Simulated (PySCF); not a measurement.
## Electronic structure of C₁₂H₁₄O (SMILES CC(C)C(=O)/C=C/c1ccccc1) in real space

```xyz
27

C    -3.0856    0.6686    1.2236
C    -3.0101    0.1791   -0.2263
C    -4.2770   -0.5419   -0.6518
C    -1.7848   -0.7095   -0.3855
O    -1.8804   -1.9138   -0.5054
C    -0.4681   -0.0254   -0.3587
C     0.6697   -0.7415   -0.4196
C     2.0423   -0.2489   -0.4118
C     2.3664    1.1182   -0.3538
C     3.6913    1.5343   -0.3468
C     4.7245    0.5953   -0.3968
C     4.4214   -0.7636   -0.4552
C     3.0934   -1.1793   -0.4630
H    -2.1705    1.1953    1.5347
H    -3.9330    1.3586    1.3537
H    -3.2323   -0.1820    1.9078
H    -2.8484    1.0623   -0.8721
H    -5.1574    0.1051   -0.5213
H    -4.2263   -0.8522   -1.7055
H    -4.4183   -1.4528   -0.0519
H    -0.4602    1.0666   -0.2921
H     0.5395   -1.8287   -0.4831
H     1.5693    1.8637   -0.3158
H     3.9248    2.6006   -0.3022
H     5.7658    0.9260   -0.3908
H     5.2242   -1.5035   -0.4954
H     2.8537   -2.2447   -0.5091
```

Geometry: PBE0-D3(BJ)/def2-SVP.

The calculation used PBE0/pcSseg-1, SCF density, gas phase, non-relativistic in PySCF.

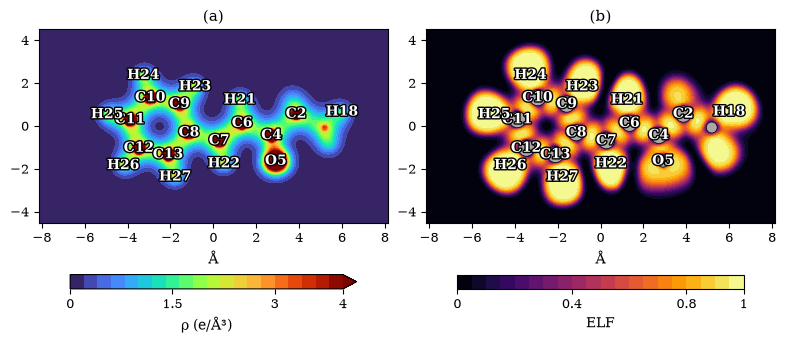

Figure 1. (a) total electron density; (b) electron localisation function on the plane of atoms C8, C13 and C12. Grey discs cover the atomic cores in the ELF map.

Question: Describe what can be read from this map.

Answer:
- Atoms in the plane: C, O and H.
- C–O (1.21 Å): the density is about 3.2 e/Å³ at the midpoint; the ELF peaks at about 0.85 between the atoms; a short, multiple covalent bond.
- C–C (1.35 Å): ρ at the midpoint is about 2.2 e/Å³; the ELF peaks at about 0.95 between the atoms: a covalent bond.
- C–H (1.09 Å): ρ at the midpoint is about 2 e/Å³; the ELF climbs to about 1 towards the hydrogen, as it does in any bond to H: a covalent bond by its length.
- C–C (1.39 Å): ρ at the midpoint is about 2.1 e/Å³; the ELF peaks at about 0.95 between the atoms (a covalent bond).
- C–C (1.46 Å): ρ is about 1.8 e/Å³ halfway; the ELF peaks at about 0.95 between the atoms, as expected for localised, covalent bonding.
- The ELF also peaks beside O5, away from the bonds: lone-pair regions.

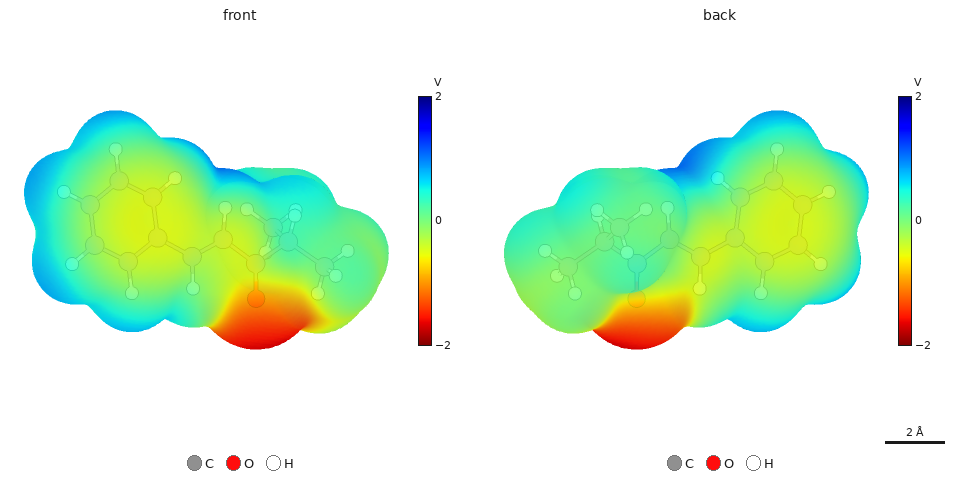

Figure 2. The molecular electrostatic potential painted on the density surface at 0.001 e/bohr³, seen from the front and from behind; the colour scale runs from red (negative) to blue (positive).

Question: Describe the electrostatic potential map.

Answer: The most negative region (about −1.7 V, or −39 kcal/mol for a unit charge) lies over O5, the most positive (about +1.0 V, or +23 kcal/mol for a unit charge) over H21 and H23. O5 is a likely acceptor of a hydrogen bond.

Question: How polar is the molecule by this calculation?

Answer: Its dipole moment is 3.18 D.

Timing: the PBE0/pcSseg-1 NMR shielding run behind this (27 atoms in its input) needed 37 s of wall time on 2 threads of AMD EPYC 9R45, with a peak memory of 2.1 GiB. The host was shared with other jobs.
